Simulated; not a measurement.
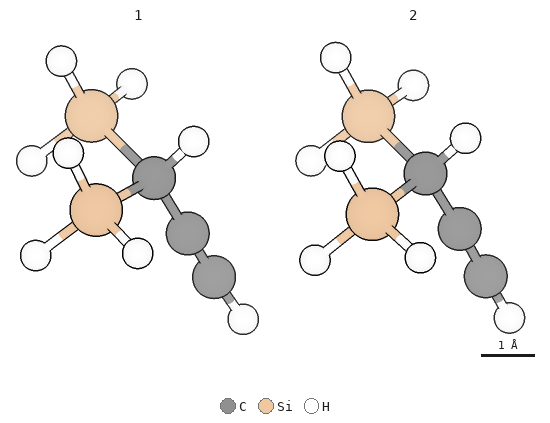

Two geometries of C3H8Si2, drawn at one scale. One is the start of a relaxation, the other its converged end. Style: ball-and-stick. Shown from a free direction.

Computed with an electronic-structure code, RKS PBE0/cc-pVDZ. (no spin polarisation; force threshold 0.015 eV/Å; at most 40 steps)

Q: Which geometry has the lower energy?

A: Structure 2 is the relaxed one. The run was meant to prepare an end point of a later path (torsion) calculation, from a guessed geometry; whether the relaxed structure still is that end point isn't judged here. The largest moves after the best rigid fit, 0.17 Å, are those of H atoms. By element the largest moves are H 0.17 Å, C 0.11 Å, Si 0.11 Å. Some distances before and after: H–Si 1.415 → 1.500 Å, C–C 1.139 → 1.214 Å, C–H 1.137 → 1.072 Å, H–Si 1.448 → 1.497 Å. Among the angles between lasting bonds that change: Si–C–Si 103.3° → 112.5°, C–C–Si 115.3° → 109.9°, C–C–Si 114.4° → 109.9°. The energy falls by 16.7 kcal/mol in 7 geometry steps. Largest force component: 10 eV/Å at the start, 0.0072 eV/Å at the end. The run took 22 s on 2 threads of Intel(R) Xeon(R) Platinum 8559C (Emerald Rapids) (shared host), peak memory 0.3 GiB.
